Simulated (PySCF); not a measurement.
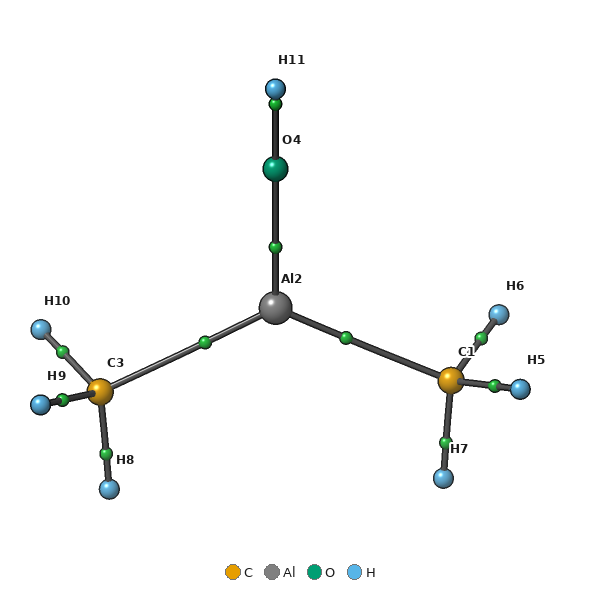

Figure 1: C2H7AlO, SMILES `C[Al](C)O`. Molecular graph of the electron density (QTAIM): bond paths, bond critical points (green), ring points (magenta, if any); weak paths are dashed.

Method: PBE/def2-TZVP; geometry: GFN2-xTB; program: PySCF. No frequency check shows the geometry to be a minimum.

Cartesian coordinates (Å):

```
C1       1.7685   -0.8798   -0.0009
Al2      0.0002    0.0524    0.0048
C3      -1.7672   -0.8820   -0.0009
O4      -0.0017    1.6999   -0.0016
H5       2.4166   -0.5078    0.7973
H6       2.3072   -0.7058   -0.9364
H7       1.6844   -1.9603    0.1235
H8      -1.6817   -1.9624    0.1235
H9      -2.4157   -0.5108    0.7973
H10     -2.3061   -0.7088   -0.9364
H11     -0.0021    2.6458   -0.0075
```

Q: How many critical points of each kind are there, and does the count close?

A: 11 nuclei, 10 bond, 0 ring and 0 cage critical points: 11 − 10 + 0 − 0 = 1, as the Poincaré–Hopf relation requires.

Q: What does the calculation give at each kind of bond critical point?

A:
```
            bond  length (Å)  ρ (a.u.)  ∇²ρ (a.u.)     ε  H (a.u.)
          O4–H11       0.946     0.366       −2.57  0.00    −0.713
 C1–H7 (2 alike)       1.091     0.269       −0.87  0.03    −0.265
 C3–H9 (2 alike)       1.093     0.266       −0.85  0.03    −0.261
C3–H10 (2 alike)       1.093     0.266       −0.85  0.03    −0.261
          Al2–O4       1.647     0.113       +0.94  0.02    −0.007
C1–Al2 (2 alike)       1.999     0.080       +0.20  0.08    −0.025
```

Q: What kind of interaction is Al2–O4?

A: Polar or intermediate (positive Laplacian, negative energy density H): ρ = 0.113, ∇²ρ = +0.94, H = −0.007 a.u.

Run time: the PySCF run behind this (11 atoms in its input) took 38 s (wall time) on one thread of Arm Neoverse N1. The host was shared, so the time is rough.
